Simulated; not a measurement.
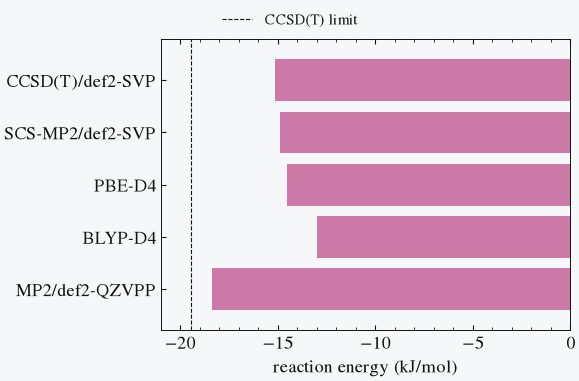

Electronic reaction energy of C₃H₁₀AlN (C[CH](C)[AlH][NH2]) + CH₆OSSi (C[SiH](O)S) → C₃H₉AlS (C[CH](C)[AlH][SH]) + CH₇NOSi (C[SiH](N)O) (SMILES in brackets) at several levels (functionals in def2-TZVPP unless a basis is named), isolated molecules at PBE0-D4 triple-zeta geometries, minima by their frequencies, no zero-point or thermal terms. The line is frozen-core CCSD(T) at the basis limit (MP2 extrapolated from triple and quadruple zeta, plus CCSD(T) less MP2 in a smaller set). The distance of CCSD(T)/def2-SVP, SCS-MP2/def2-SVP and MP2/def2-QZVPP to the limit includes basis error.

**What range do the values span, the line included?**

From −19.4 kJ/mol (CCSD(T) limit) to −13.0 kJ/mol (BLYP-D4).

**What do zero-point energy and temperature add?**

Zero-point change 0.3 kJ/mol; at 298.15 K and 1 bar the CCSD(T) limit plus thermal terms gives an enthalpy of reaction of −18.9 and a free energy of −19.4 kJ/mol (harmonic PBE0-D4 modes, ideal gas).

Caveats: one conformer of each flexible molecule.
